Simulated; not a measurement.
**CH$_{5}$F$_{3}$Ti: molecular dynamics (part 1 of 5)**

System: CH$_{5}$F$_{3}$Ti.
Method: RKS revPBE-D4/def2-SVP.

It belongs to a series of runs on one base structure; here: dynamics from the highest image of the converged band.

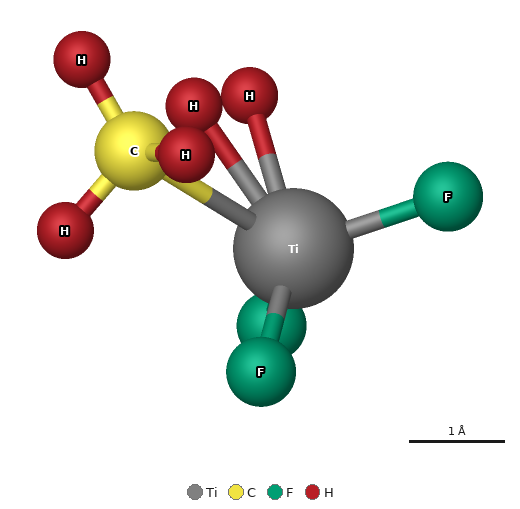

Figure 1. The input geometry (ball-and-stick view, seen at a tilt). Sticks mark near contacts. Bond lengths as drawn: C–H 1.11 Å, C–Ti 2.29 Å, F–Ti 1.75 to 1.78 Å and H–Ti 1.83 to 1.88 Å.

### Summary

- outcome: finished
- mean temperature over the second half: 939 K
- trajectory: 200 steps, 100 fs
- ensemble: nve
- temperature in the input: 300.0 K
- time step: 0.5 fs
- potential energy (last step): −32373.9986 eV
- mean-field energy (last step): −32373.5943 eV
- largest force (length of the vector) (last step): 2.152 eV/Å
- hardware: 2 threads of Intel Xeon @ 2.90GHz (Ice Lake), 16 GiB of memory available, shared host
- wall time: 6.4 min (CPU time 12 min)
- peak memory: 0.2 GiB

### Remarks

So short a trajectory is not equilibrated.

### Input file
```yaml
crystal:
  periodic: [false, false, false]
  atoms:
    - { symbol: Ti, position_ang: [-0.853964, -0.654629, 0.115094] }
    - { symbol: C, position_ang: [1.036902, 0.568412, -0.320518] }
    - { symbol: F, position_ang: [-0.050747, -1.785682, -1.007343] }
    - { symbol: F, position_ang: [-1.081915, -1.641149, 1.551763] }
    - { symbol: F, position_ang: [-2.312365, -0.127522, -0.700055] }
    - { symbol: H, position_ang: [0.013054, 0.866463, 0.643963] }
    - { symbol: H, position_ang: [-0.814501, 0.855107, 1.227451] }
    - { symbol: H, position_ang: [1.463294, 1.534482, 0.01836] }
    - { symbol: H, position_ang: [0.836942, 0.628002, -1.410023] }
    - { symbol: H, position_ang: [1.7633, -0.243486, -0.11879] }
basis:
  gaussian: { orbitals: def2-SVP }
hamiltonian:
  xc: revpbe
  dispersion: d4
md:
  timestep: 0.5
  n_steps: 200
  ensemble: nve
  temperature: 300.0
  initial_velocities: maxwell_boltzmann
  seed: 4499
```

Launched with:
```bash
dft run input.yaml --threads 2 --pin off --max-ram 3072MiB --backend cpu --events-out ev --progress --plain --runs-dir out
```

### Output
```
Engine: dft, x86_64-unknown-linux-gnu
Functional definition: revPBE
  parameter kappa = 1.245
  parameter beta = 0.06672455060314922
  exchange = pbe_x(kappa = kappa, mu = beta*pi^2/3)
  correlation = pbe_c(beta = beta)
1272 factors; their error is unknown
mean field evaluation 1: about -32361.4054 eV, gradient 7.7e1 eV
mean field evaluation 2: about -31966.3473 eV, gradient 4.6e2 eV
mean field evaluation 4: about -32367.2629 eV, gradient 5.9e1 eV
mean field evaluation 8: about -32373.0922 eV, gradient 6.8e-1 eV
mean field evaluation 16: about -32373.0460 eV, gradient 3.0e-3 eV
mean field -32373.04599034 eV, -1189.6874969062 hartree, gradient 7.8e-5 eV, S^2 0.000000; 0 other end points of the search recorded, 0 dependent functions left out
the calculation of the forces begins
reference -32373.04611189 eV, -1189.6875013730 hartree; 30, 30 occupied and 82, 82 virtual orbitals, 1272 factors
md step     0: t =     0.00 fs  T =   300.0 K  F+E_penalty+E_count = -32373.52550458 eV  E_kin = 0.310224 eV  conserved = -32373.21528058 eV  (30 SCF iters)
these checks for a lower state are left out or cut short: starts, cluster_reference, orbital_swaps, neighbouring_geometries, increment
1272 factors; their error is unknown
mean field -32373.04008518 eV, -1189.6872798958 hartree, gradient 2.2e-5 eV, S^2 0.000000; 0 other end points of the search recorded, 0 dependent functions left out
the calculation of the forces begins
reference -32373.04020678 eV, -1189.6872843644 hartree; 30, 30 occupied and 82, 82 virtual orbitals, 1272 factors
md step     1: t =     0.50 fs  T =   294.3 K  F+E_penalty+E_count = -32373.51951297 eV  E_kin = 0.304294 eV  conserved = -32373.21521904 eV  (34 SCF iters, 3 dispersion substeps)
[... from here on the SCF iterations and repeated set-up lines of each step are left out, up to the last step ...]
md step     2: t =     1.00 fs  T =   278.1 K  F+E_penalty+E_count = -32373.50252036 eV  E_kin = 0.287531 eV  conserved = -32373.21498928 eV  (34 SCF iters, 3 dispersion substeps)
md step     3: t =     1.50 fs  T =   254.9 K  F+E_penalty+E_count = -32373.47819386 eV  E_kin = 0.263542 eV  conserved = -32373.21465197 eV  (34 SCF iters, 3 dispersion substeps)
md step     4: t =     2.00 fs  T =   229.7 K  F+E_penalty+E_count = -32373.45181596 eV  E_kin = 0.237493 eV  conserved = -32373.21432340 eV  (34 SCF iters, 3 dispersion substeps)
md step     5: t =     2.50 fs  T =   207.3 K  F+E_penalty+E_count = -32373.42849073 eV  E_kin = 0.214363 eV  conserved = -32373.21412749 eV  (34 SCF iters, 3 dispersion substeps)
md step     6: t =     3.00 fs  T =   190.6 K  F+E_penalty+E_count = -32373.41127286 eV  E_kin = 0.197145 eV  conserved = -32373.21412766 eV  (34 SCF iters, 3 dispersion substeps)
md step     7: t =     3.50 fs  T =   179.8 K  F+E_penalty+E_count = -32373.40020034 eV  E_kin = 0.185908 eV  conserved = -32373.21429269 eV  (34 SCF iters, 3 dispersion substeps)
md step     8: t =     4.00 fs  T =   172.4 K  F+E_penalty+E_count = -32373.39275386 eV  E_kin = 0.178235 eV  conserved = -32373.21451845 eV  (34 SCF iters, 3 dispersion substeps)
md step     9: t =     4.50 fs  T =   165.1 K  F+E_penalty+E_count = -32373.38542143 eV  E_kin = 0.170731 eV  conserved = -32373.21469023 eV  (34 SCF iters, 3 dispersion substeps)
md step    10: t =     5.00 fs  T =   155.4 K  F+E_penalty+E_count = -32373.37545235 eV  E_kin = 0.160714 eV  conserved = -32373.21473826 eV  (34 SCF iters, 3 dispersion substeps)
md step    11: t =     5.50 fs  T =   142.5 K  F+E_penalty+E_count = -32373.36196691 eV  E_kin = 0.147312 eV  conserved = -32373.21465534 eV  (34 SCF iters, 3 dispersion substeps)
md step    12: t =     6.00 fs  T =   127.3 K  F+E_penalty+E_count = -32373.34612434 eV  E_kin = 0.131643 eV  conserved = -32373.21448093 eV  (34 SCF iters, 3 dispersion substeps)
md step    13: t =     6.50 fs  T =   112.4 K  F+E_penalty+E_count = -32373.33055488 eV  E_kin = 0.116281 eV  conserved = -32373.21427369 eV  (34 SCF iters, 3 dispersion substeps)
md step    14: t =     7.00 fs  T =   100.9 K  F+E_penalty+E_count = -32373.31846096 eV  E_kin = 0.104372 eV  conserved = -32373.21408930 eV  (34 SCF iters, 3 dispersion substeps)
md step    15: t =     7.50 fs  T =    95.5 K  F+E_penalty+E_count = -32373.31273238 eV  E_kin = 0.098763 eV  conserved = -32373.21396895 eV  (34 SCF iters, 3 dispersion substeps)
md step    16: t =     8.00 fs  T =    98.0 K  F+E_penalty+E_count = -32373.31526770 eV  E_kin = 0.101330 eV  conserved = -32373.21393817 eV  (34 SCF iters, 3 dispersion substeps)
md step    17: t =     8.50 fs  T =   108.8 K  F+E_penalty+E_count = -32373.32655774 eV  E_kin = 0.112553 eV  conserved = -32373.21400518 eV  (32 SCF iters, 3 dispersion substeps)
md step    18: t =     9.00 fs  T =   127.0 K  F+E_penalty+E_count = -32373.34553944 eV  E_kin = 0.131376 eV  conserved = -32373.21416305 eV  (34 SCF iters, 3 dispersion substeps)
md step    19: t =     9.50 fs  T =   150.2 K  F+E_penalty+E_count = -32373.36970745 eV  E_kin = 0.155318 eV  conserved = -32373.21438953 eV  (34 SCF iters, 3 dispersion substeps)
md step    20: t =    10.00 fs  T =   174.9 K  F+E_penalty+E_count = -32373.39548849 eV  E_kin = 0.180844 eV  conserved = -32373.21464495 eV  (34 SCF iters, 3 dispersion substeps)
md step    21: t =    10.50 fs  T =   197.3 K  F+E_penalty+E_count = -32373.41889012 eV  E_kin = 0.204016 eV  conserved = -32373.21487396 eV  (34 SCF iters, 3 dispersion substeps)
md step    22: t =    11.00 fs  T =   214.1 K  F+E_penalty+E_count = -32373.43638754 eV  E_kin = 0.221374 eV  conserved = -32373.21501355 eV  (34 SCF iters, 3 dispersion substeps)
md step    23: t =    11.50 fs  T =   223.3 K  F+E_penalty+E_count = -32373.44590700 eV  E_kin = 0.230896 eV  conserved = -32373.21501144 eV  (34 SCF iters, 3 dispersion substeps)
md step    24: t =    12.00 fs  T =   225.1 K  F+E_penalty+E_count = -32373.44760796 eV  E_kin = 0.232755 eV  conserved = -32373.21485340 eV  (34 SCF iters, 3 dispersion substeps)
md step    25: t =    12.50 fs  T =   221.9 K  F+E_penalty+E_count = -32373.44405361 eV  E_kin = 0.229467 eV  conserved = -32373.21458668 eV  (33 SCF iters, 3 dispersion substeps)
md step    26: t =    13.00 fs  T =   217.7 K  F+E_penalty+E_count = -32373.43945018 eV  E_kin = 0.225134 eV  conserved = -32373.21431605 eV  (33 SCF iters, 3 dispersion substeps)
md step    27: t =    13.50 fs  T =   216.5 K  F+E_penalty+E_count = -32373.43804289 eV  E_kin = 0.223883 eV  conserved = -32373.21415964 eV  (32 SCF iters, 3 dispersion substeps)
md step    28: t =    14.00 fs  T =   220.6 K  F+E_penalty+E_count = -32373.44232804 eV  E_kin = 0.228141 eV  conserved = -32373.21418674 eV  (34 SCF iters, 3 dispersion substeps)
md step    29: t =    14.50 fs  T =   229.8 K  F+E_penalty+E_count = -32373.45202369 eV  E_kin = 0.237648 eV  conserved = -32373.21437541 eV  (34 SCF iters, 3 dispersion substeps)
md step    30: t =    15.00 fs  T =   241.6 K  F+E_penalty+E_count = -32373.46440848 eV  E_kin = 0.249782 eV  conserved = -32373.21462613 eV  (34 SCF iters, 3 dispersion substeps)
md step    31: t =    15.50 fs  T =   252.4 K  F+E_penalty+E_count = -32373.47582910 eV  E_kin = 0.261009 eV  conserved = -32373.21482013 eV  (34 SCF iters, 3 dispersion substeps)
md step    32: t =    16.00 fs  T =   259.8 K  F+E_penalty+E_count = -32373.48352800 eV  E_kin = 0.268652 eV  conserved = -32373.21487647 eV  (34 SCF iters, 3 dispersion substeps)
md step    33: t =    16.50 fs  T =   263.1 K  F+E_penalty+E_count = -32373.48689686 eV  E_kin = 0.272118 eV  conserved = -32373.21477886 eV  (34 SCF iters, 3 dispersion substeps)
md step    34: t =    17.00 fs  T =   264.1 K  F+E_penalty+E_count = -32373.48765989 eV  E_kin = 0.273091 eV  conserved = -32373.21456884 eV  (34 SCF iters, 3 dispersion substeps)
md step    35: t =    17.50 fs  T =   265.6 K  F+E_penalty+E_count = -32373.48896591 eV  E_kin = 0.274643 eV  conserved = -32373.21432255 eV  (34 SCF iters, 3 dispersion substeps)
md step    36: t =    18.00 fs  T =   270.5 K  F+E_penalty+E_count = -32373.49384522 eV  E_kin = 0.279730 eV  conserved = -32373.21411558 eV  (31 SCF iters, 3 dispersion substeps)
md step    37: t =    18.50 fs  T =   280.6 K  F+E_penalty+E_count = -32373.50411292 eV  E_kin = 0.290121 eV  conserved = -32373.21399179 eV  (33 SCF iters, 3 dispersion substeps)
md step    38: t =    19.00 fs  T =   296.5 K  F+E_penalty+E_count = -32373.52054388 eV  E_kin = 0.306580 eV  conserved = -32373.21396376 eV  (33 SCF iters, 3 dispersion substeps)
md step    39: t =    19.50 fs  T =   318.5 K  F+E_penalty+E_count = -32373.54338935 eV  E_kin = 0.329358 eV  conserved = -32373.21403099 eV  (33 SCF iters, 3 dispersion substeps)
md step    40: t =    20.00 fs  T =   346.2 K  F+E_penalty+E_count = -32373.57212909 eV  E_kin = 0.357949 eV  conserved = -32373.21418036 eV  (34 SCF iters, 3 dispersion substeps)
md step    41: t =    20.50 fs  T =   377.8 K  F+E_penalty+E_count = -32373.60506355 eV  E_kin = 0.390678 eV  conserved = -32373.21438525 eV  (34 SCF iters, 3 dispersion substeps)
md step    42: t =    21.00 fs  T =   410.8 K  F+E_penalty+E_count = -32373.63944575 eV  E_kin = 0.424837 eV  conserved = -32373.21460879 eV  (34 SCF iters, 3 dispersion substeps)
md step    43: t =    21.50 fs  T =   442.2 K  F+E_penalty+E_count = -32373.67206218 eV  E_kin = 0.457256 eV  conserved = -32373.21480598 eV  (34 SCF iters, 3 dispersion substeps)
md step    44: t =    22.00 fs  T =   469.1 K  F+E_penalty+E_count = -32373.70000905 eV  E_kin = 0.485082 eV  conserved = -32373.21492720 eV  (34 SCF iters, 3 dispersion substeps)
md step    45: t =    22.50 fs  T =   489.9 K  F+E_penalty+E_count = -32373.72151998 eV  E_kin = 0.506590 eV  conserved = -32373.21493034 eV  (34 SCF iters, 3 dispersion substeps)
md step    46: t =    23.00 fs  T =   504.7 K  F+E_penalty+E_count = -32373.73665713 eV  E_kin = 0.521855 eV  conserved = -32373.21480221 eV  (34 SCF iters, 3 dispersion substeps)
md step    47: t =    23.50 fs  T =   515.4 K  F+E_penalty+E_count = -32373.74752396 eV  E_kin = 0.532942 eV  conserved = -32373.21458220 eV  (33 SCF iters, 3 dispersion substeps)
md step    48: t =    24.00 fs  T =   525.4 K  F+E_penalty+E_count = -32373.75763956 eV  E_kin = 0.543275 eV  conserved = -32373.21436408 eV  (33 SCF iters, 3 dispersion substeps)
md step    49: t =    24.50 fs  T =   537.9 K  F+E_penalty+E_count = -32373.77047591 eV  E_kin = 0.556220 eV  conserved = -32373.21425631 eV  (33 SCF iters, 3 dispersion substeps)
md step    50: t =    25.00 fs  T =   554.6 K  F+E_penalty+E_count = -32373.78778435 eV  E_kin = 0.573466 eV  conserved = -32373.21431875 eV  (32 SCF iters, 3 dispersion substeps)
md step    51: t =    25.50 fs  T =   574.6 K  F+E_penalty+E_count = -32373.80869293 eV  E_kin = 0.594174 eV  conserved = -32373.21451869 eV  (33 SCF iters, 3 dispersion substeps)
md step    52: t =    26.00 fs  T =   595.2 K  F+E_penalty+E_count = -32373.83020122 eV  E_kin = 0.615450 eV  conserved = -32373.21475090 eV  (33 SCF iters, 3 dispersion substeps)
md step    53: t =    26.50 fs  T =   613.0 K  F+E_penalty+E_count = -32373.84875806 eV  E_kin = 0.633851 eV  conserved = -32373.21490750 eV  (33 SCF iters, 3 dispersion substeps)
md step    54: t =    27.00 fs  T =   625.6 K  F+E_penalty+E_count = -32373.86188102 eV  E_kin = 0.646938 eV  conserved = -32373.21494301 eV  (33 SCF iters, 3 dispersion substeps)
md step    55: t =    27.50 fs  T =   632.5 K  F+E_penalty+E_count = -32373.86888493 eV  E_kin = 0.654006 eV  conserved = -32373.21487942 eV  (32 SCF iters, 3 dispersion substeps)
md step    56: t =    28.00 fs  T =   634.2 K  F+E_penalty+E_count = -32373.87061974 eV  E_kin = 0.655857 eV  conserved = -32373.21476282 eV  (35 SCF iters, 3 dispersion substeps)
md step    57: t =    28.50 fs  T =   632.6 K  F+E_penalty+E_count = -32373.86882616 eV  E_kin = 0.654205 eV  conserved = -32373.21462107 eV  (34 SCF iters, 3 dispersion substeps)
md step    58: t =    29.00 fs  T =   629.8 K  F+E_penalty+E_count = -32373.86571121 eV  E_kin = 0.651250 eV  conserved = -32373.21446113 eV  (33 SCF iters, 3 dispersion substeps)
md step    59: t =    29.50 fs  T =   628.1 K  F+E_penalty+E_count = -32373.86380481 eV  E_kin = 0.649512 eV  conserved = -32373.21429268 eV  (33 SCF iters, 3 dispersion substeps)
md step    60: t =    30.00 fs  T =   630.2 K  F+E_penalty+E_count = -32373.86577129 eV  E_kin = 0.651628 eV  conserved = -32373.21414350 eV  (33 SCF iters, 3 dispersion substeps)
md step    61: t =    30.50 fs  T =   638.1 K  F+E_penalty+E_count = -32373.87394038 eV  E_kin = 0.659886 eV  conserved = -32373.21405486 eV  (35 SCF iters, 3 dispersion substeps)
md step    62: t =    31.00 fs  T =   653.3 K  F+E_penalty+E_count = -32373.88964543 eV  E_kin = 0.675582 eV  conserved = -32373.21406296 eV  (34 SCF iters, 3 dispersion substeps)
md step    63: t =    31.50 fs  T =   675.5 K  F+E_penalty+E_count = -32373.91267250 eV  E_kin = 0.698489 eV  conserved = -32373.21418303 eV  (34 SCF iters, 3 dispersion substeps)
md step    64: t =    32.00 fs  T =   702.7 K  F+E_penalty+E_count = -32373.94107312 eV  E_kin = 0.726672 eV  conserved = -32373.21440145 eV  (35 SCF iters, 3 dispersion substeps)
md step    65: t =    32.50 fs  T =   731.8 K  F+E_penalty+E_count = -32373.97142210 eV  E_kin = 0.756749 eV  conserved = -32373.21467332 eV  (34 SCF iters, 3 dispersion substeps)
md step    66: t =    33.00 fs  T =   758.7 K  F+E_penalty+E_count = -32373.99952478 eV  E_kin = 0.784602 eV  conserved = -32373.21492301 eV  (35 SCF iters, 3 dispersion substeps)
md step    67: t =    33.50 fs  T =   779.9 K  F+E_penalty+E_count = -32374.02157363 eV  E_kin = 0.806516 eV  conserved = -32373.21505772 eV  (35 SCF iters, 3 dispersion substeps)
md step    68: t =    34.00 fs  T =   793.5 K  F+E_penalty+E_count = -32374.03556545 eV  E_kin = 0.820562 eV  conserved = -32373.21500358 eV  (35 SCF iters, 3 dispersion substeps)
md step    69: t =    34.50 fs  T =   800.4 K  F+E_penalty+E_count = -32374.04240310 eV  E_kin = 0.827644 eV  conserved = -32373.21475894 eV  (35 SCF iters, 3 dispersion substeps)
md step    70: t =    35.00 fs  T =   804.1 K  F+E_penalty+E_count = -32374.04587719 eV  E_kin = 0.831454 eV  conserved = -32373.21442339 eV  (35 SCF iters, 3 dispersion substeps)
md step    71: t =    35.50 fs  T =   809.4 K  F+E_penalty+E_count = -32374.05111349 eV  E_kin = 0.836949 eV  conserved = -32373.21416462 eV  (35 SCF iters, 3 dispersion substeps)
md step    72: t =    36.00 fs  T =   820.0 K  F+E_penalty+E_count = -32374.06204670 eV  E_kin = 0.847928 eV  conserved = -32373.21411826 eV  (35 SCF iters, 3 dispersion substeps)
md step    73: t =    36.50 fs  T =   836.6 K  F+E_penalty+E_count = -32374.07938950 eV  E_kin = 0.865090 eV  conserved = -32373.21429993 eV  (35 SCF iters, 3 dispersion substeps)
md step    74: t =    37.00 fs  T =   856.6 K  F+E_penalty+E_count = -32374.10039773 eV  E_kin = 0.885798 eV  conserved = -32373.21460016 eV  (33 SCF iters, 3 dispersion substeps)
md step    75: t =    37.50 fs  T =   875.8 K  F+E_penalty+E_count = -32374.12048874 eV  E_kin = 0.905622 eV  conserved = -32373.21486705 eV  (35 SCF iters, 3 dispersion substeps)
md step    76: t =    38.00 fs  T =   890.2 K  F+E_penalty+E_count = -32374.13553149 eV  E_kin = 0.920536 eV  conserved = -32373.21499514 eV  (35 SCF iters, 3 dispersion substeps)
md step    77: t =    38.50 fs  T =   897.9 K  F+E_penalty+E_count = -32374.14347183 eV  E_kin = 0.928509 eV  conserved = -32373.21496260 eV  (34 SCF iters, 3 dispersion substeps)
md step    78: t =    39.00 fs  T =   899.2 K  F+E_penalty+E_count = -32374.14470523 eV  E_kin = 0.929891 eV  conserved = -32373.21481394 eV  (34 SCF iters, 3 dispersion substeps)
md step    79: t =    39.50 fs  T =   896.3 K  F+E_penalty+E_count = -32374.14143765 eV  E_kin = 0.926817 eV  conserved = -32373.21462081 eV  (34 SCF iters, 3 dispersion substeps)
md step    80: t =    40.00 fs  T =   891.8 K  F+E_penalty+E_count = -32374.13662039 eV  E_kin = 0.922171 eV  conserved = -32373.21444899 eV  (35 SCF iters, 3 dispersion substeps)
md step    81: t =    40.50 fs  T =   888.3 K  F+E_penalty+E_count = -32374.13294847 eV  E_kin = 0.918612 eV  conserved = -32373.21433617 eV  (35 SCF iters, 3 dispersion substeps)
md step    82: t =    41.00 fs  T =   887.7 K  F+E_penalty+E_count = -32374.13223276 eV  E_kin = 0.917946 eV  conserved = -32373.21428696 eV  (35 SCF iters, 3 dispersion substeps)
md step    83: t =    41.50 fs  T =   890.7 K  F+E_penalty+E_count = -32374.13528977 eV  E_kin = 0.921012 eV  conserved = -32373.21427749 eV  (35 SCF iters, 3 dispersion substeps)
md step    84: t =    42.00 fs  T =   897.4 K  F+E_penalty+E_count = -32374.14228286 eV  E_kin = 0.928003 eV  conserved = -32373.21427989 eV  (34 SCF iters, 3 dispersion substeps)
md step    85: t =    42.50 fs  T =   907.9 K  F+E_penalty+E_count = -32374.15313796 eV  E_kin = 0.938844 eV  conserved = -32373.21429353 eV  (35 SCF iters, 3 dispersion substeps)
md step    86: t =    43.00 fs  T =   921.8 K  F+E_penalty+E_count = -32374.16755318 eV  E_kin = 0.953197 eV  conserved = -32373.21435577 eV  (34 SCF iters, 3 dispersion substeps)
md step    87: t =    43.50 fs  T =   938.0 K  F+E_penalty+E_count = -32374.18445751 eV  E_kin = 0.969947 eV  conserved = -32373.21451048 eV  (35 SCF iters, 3 dispersion substeps)
md step    88: t =    44.00 fs  T =   954.2 K  F+E_penalty+E_count = -32374.20141710 eV  E_kin = 0.986670 eV  conserved = -32373.21474688 eV  (34 SCF iters, 3 dispersion substeps)
md step    89: t =    44.50 fs  T =   966.9 K  F+E_penalty+E_count = -32374.21484857 eV  E_kin = 0.999871 eV  conserved = -32373.21497724 eV  (34 SCF iters, 3 dispersion substeps)
md step    90: t =    45.00 fs  T =   973.1 K  F+E_penalty+E_count = -32374.22136478 eV  E_kin = 1.006285 eV  conserved = -32373.21507971 eV  (34 SCF iters, 3 dispersion substeps)
md step    91: t =    45.50 fs  T =   971.5 K  F+E_penalty+E_count = -32374.21957894 eV  E_kin = 1.004596 eV  conserved = -32373.21498320 eV  (34 SCF iters, 3 dispersion substeps)
md step    92: t =    46.00 fs  T =   963.6 K  F+E_penalty+E_count = -32374.21114477 eV  E_kin = 0.996427 eV  conserved = -32373.21471764 eV  (34 SCF iters, 3 dispersion substeps)
md step    93: t =    46.50 fs  T =   953.4 K  F+E_penalty+E_count = -32374.20025837 eV  E_kin = 0.985855 eV  conserved = -32373.21440371 eV  (33 SCF iters, 3 dispersion substeps)
md step    94: t =    47.00 fs  T =   945.4 K  F+E_penalty+E_count = -32374.19178447 eV  E_kin = 0.977590 eV  conserved = -32373.21419429 eV  (31 SCF iters, 3 dispersion substeps)
md step    95: t =    47.50 fs  T =   942.6 K  F+E_penalty+E_count = -32374.18894788 eV  E_kin = 0.974757 eV  conserved = -32373.21419107 eV  (33 SCF iters, 3 dispersion substeps)
md step    96: t =    48.00 fs  T =   945.2 K  F+E_penalty+E_count = -32374.19178953 eV  E_kin = 0.977394 eV  conserved = -32373.21439557 eV  (33 SCF iters, 3 dispersion substeps)
md step    97: t =    48.50 fs  T =   950.1 K  F+E_penalty+E_count = -32374.19714115 eV  E_kin = 0.982431 eV  conserved = -32373.21470973 eV  (33 SCF iters, 3 dispersion substeps)
md step    98: t =    49.00 fs  T =   952.6 K  F+E_penalty+E_count = -32374.20009876 eV  E_kin = 0.985111 eV  conserved = -32373.21498761 eV  (33 SCF iters, 3 dispersion substeps)
md step    99: t =    49.50 fs  T =   948.8 K  F+E_penalty+E_count = -32374.19625348 eV  E_kin = 0.981149 eV  conserved = -32373.21510400 eV  (33 SCF iters, 3 dispersion substeps)
```
